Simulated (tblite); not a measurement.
**Frequency calculation of C3H11OPSi3**

The run: frequency calculation of C3H11OPSi3, SMILES C=C[SiH2]P([SiH3])[SiH2]C=O. Method and program: GFN2-xTB harmonic vibrations, gas phase (tblite 0.8.0).

It belongs to a series of runs on one base structure; here: H on Si replaced by CHO.

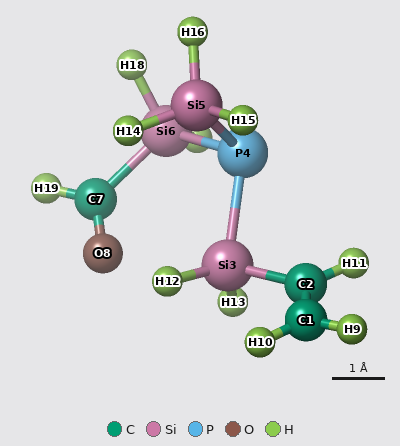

Fig. 1: The structure as given in the input (ball-and-stick view, seen at a tilt; atoms are numbered from 1 in the order of the input). Bond lengths as drawn: C–C 1.32 Å, C–H 1.08 to 1.11 Å, C–O 1.21 Å, C–Si 1.89 to 1.92 Å, H–Si 1.46 to 1.47 Å and P–Si 2.21 to 2.26 Å.

Input file
```
{"job": {"kind": "ir", "xc": "GFN2-xTB", "basis": "xTB"}, "charge": 0, "multiplicity": 1}
C      3.177603    -1.585761    -0.582984
C      2.135804    -1.010045    -1.160594
Si     0.363309    -1.070751    -0.510882
P     -0.249722     1.096361    -0.745085
Si     0.505056     1.979055     1.154921
Si    -2.432305     1.050402    -0.421779
C     -2.897252    -0.536587     0.558687
O     -2.160994    -1.486138     0.652206
H      4.179424    -1.517397    -0.980596
H      3.072568    -2.160129     0.323481
H      2.300953    -0.440968    -2.068932
H      0.404621    -1.549051     0.869761
H     -0.457638    -1.857844    -1.431526
H      0.102145     1.241846     2.357214
H      1.962356     1.992406     1.054964
H     -0.030482     3.338767     1.234432
H     -3.125678     0.923584    -1.705956
H     -2.972511     2.180005     0.337181
H     -3.887059    -0.578504     1.058025
```

The first line tells a small driver script what to run in tblite; the rest is the geometry in Å.

Command:
```bash
OMP_NUM_THREADS=1 python <driver script> task.json out
```

Log
```
mode    cm-1     km/mol
  1       8.6      0.82
  2      27.7      0.07
  3      57.3      2.47
  4      82.1      0.25
  5      88.5      8.26
  6      95.8      7.10
  7     105.5      1.26
  8     113.0      2.47
  9     150.8      5.83
 10     159.3      0.18
 11     309.8      0.84
 12     363.0     16.30
 13     395.7      9.35
 14     420.0     12.41
 15     445.7     15.05
 16     469.4     18.67
 17     484.5      0.28
 18     501.8     28.18
 19     506.3     69.84
 20     550.9     81.80
 21     552.6     47.14
 22     601.7    122.42
 23     649.0     35.66
 24     679.4    386.96
 25     700.5     58.30
 26     709.3     99.91
 27     744.8    205.15
 28     748.8    434.89
 29     760.9    195.79
 30     765.6    275.74
 31     774.4    142.14
 32     789.9    179.50
 33     915.8     19.20
 34    1004.2      8.19
 35    1026.3     11.85
 36    1265.8      0.14
 37    1340.5     57.98
 38    1419.0      1.50
 39    1667.6     14.88
 40    1736.5     97.65
 41    2212.4    123.21
 42    2227.1     95.97
 43    2235.3     57.53
 44    2237.6     79.15
 45    2249.1    507.01
 46    2251.1    267.39
 47    2275.1    231.52
 48    2711.6    184.17
 49    3020.4     29.15
 50    3068.9     44.94
 51    3097.8     39.97
```

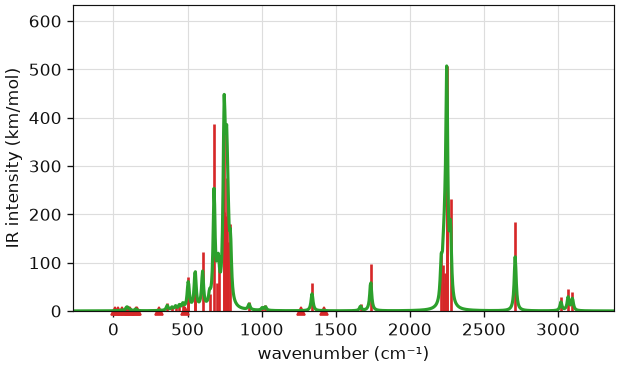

Fig. 2: Harmonic infrared spectrum, unscaled: sticks (degenerate modes added up, dark ones marked on the axis) with a Lorentzian envelope of 16 cm⁻¹ full width, scaled to the tallest stick. 51 modes from 9 to 3098 cm⁻¹, none imaginary. The strongest line is at 2249 cm⁻¹ (507 km/mol).

Summary

| quantity | value |
| --- | --- |
| outcome | converged |
| total energy | −645.7665 eV |
| zero-point energy | 74.0150 kcal/mol |
| hardware | 1 CPU thread, shared host |
| wall time | 0.99 s |
| peak memory | 0.18 GiB |

Hardware: one thread of Arm Neoverse V2. The machine was shared with other jobs.
